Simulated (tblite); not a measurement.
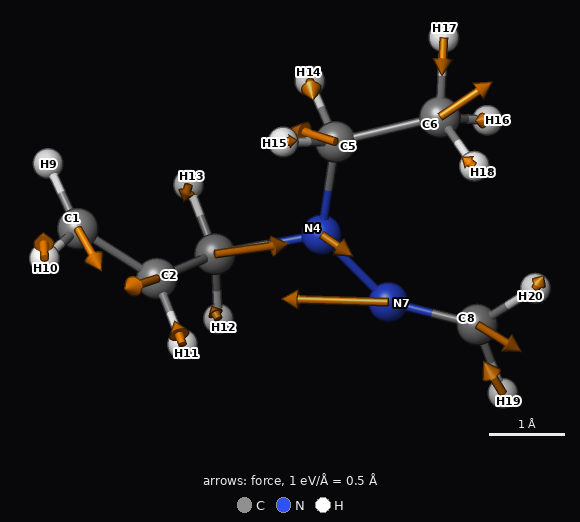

Starting geometry of C$_{6}$H$_{12}$N$_{2}$ with the computed forces as orange arrows. A ball-and-stick model, seen at a tilt.

Theory: GFN2-xTB geometry optimisation, gas phase (tblite 0.8.0). 

Question: Is this structure relaxed? If not, where do the atoms go?

Answer: It isn't relaxed: the largest force vector, on an N atom, is 2.95 eV/Å. The final displacements have little in common with the starting forces (cosine between the two patterns 0.10). The energy falls by 73.2 kJ/mol in 192 geometry steps. The largest moves after the best rigid fit, 1.98 Å, are those of H atoms. Largest moves by element: H 1.98 Å, C 0.75 Å, N 0.34 Å. Some distances before and after: C–N 1.498 → 1.446 Å, C–H 1.124 → 1.076 Å, C–H 1.137 → 1.093 Å, C–C 1.486 → 1.529 Å. Among the angles between lasting bonds that change: N–N–C 142.0° → 125.0°, C–C–H 114.9° → 122.2°, H–C–H 115.5° → 109.0°. Among other motions, groups turn about C–N by about 90°.
